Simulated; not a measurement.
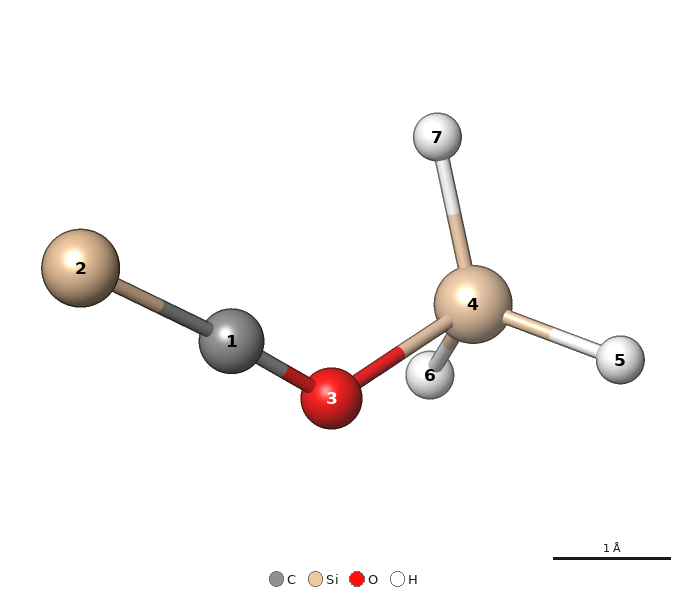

Atoms carry their numbers in the input. The species has charge +1 and is a spin singlet. The computed structure is the end point of a PBE0-D4/def2-TZVP optimisation. No frequency run is at hand to confirm it as a minimum.

Give the bond lengths.

```json
{"bond": "C1–Si2", "length (Å)": "1.789"}
{"bond": "C1–O3", "length (Å)": "1.211"}
{"bond": "O3–Si4", "length (Å)": "1.823"}
{"bond": "Si4–H5", "length (Å)": "1.471"}
{"bond": "Si4–H6", "length (Å)": "1.471"}
{"bond": "Si4–H7", "length (Å)": "1.473"}
```

The PBE0-D4/def2-TZVP run behind this (7 atoms in its input) took 30 s of wall time on 2 threads of Arm Neoverse V2. The host was shared, so the time is rough. The program was a development build.
